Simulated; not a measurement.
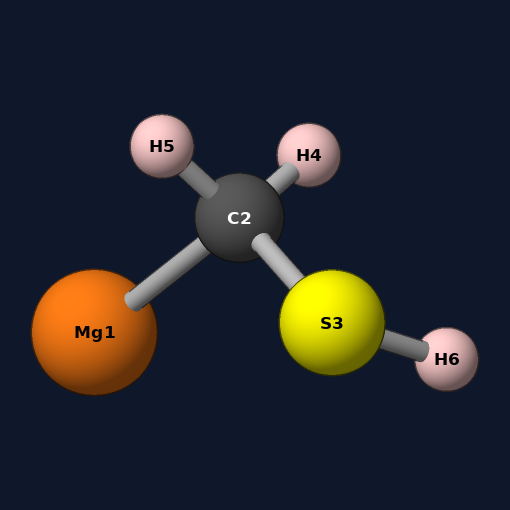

The questions are on Mulliken charges. Charge +1, singlet. Computed geometry: PBE0-D4/def2-TZVP optimisation. No frequency run is at hand to confirm it as a minimum. Level of theory: RKS PBE0-D4/def2-TZVP.

List the Mulliken charges.

```tsv
atom	value (e)
Mg1	0.83
C2	−0.45
S3	−0.01
H4	0.22
H5	0.22
H6	0.19
```

Mulliken values depend strongly on the basis set and can even reverse the polarity of a bond.

The PBE0-D4/def2-TZVP run behind this (6 atoms in its input) needed 12 s (wall time) on 2 threads of Arm Neoverse V1. The host was shared with other jobs. The program was a development build.
